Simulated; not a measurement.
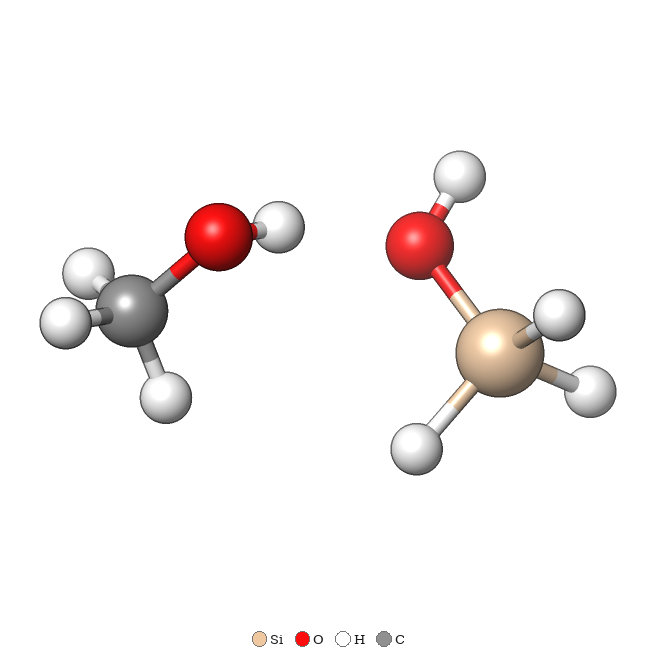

Ball-and-stick drawing of a structure. Every bond is drawn as one stick, whatever its order.

The geometry was computed by an optimisation with PBE0-D4/def2-TZVP.

Description:

It has 12 atoms: 1 carbon, 8 hydrogen, 2 oxygen and 1 silicon (CH8O2Si). Judged by distances it falls into 2 fragments: H4OSi, CH4O. The point group is C1. Coordination: 1 Si tetrahedral; 2 O bent; 1 C tetrahedral.

Time and hardware: the PBE0-D4/def2-TZVP run behind this (12 atoms in its input) needed 90 s of wall time on 4 threads of Arm Neoverse V2. The host was shared, so the time is rough. The program was a development build.
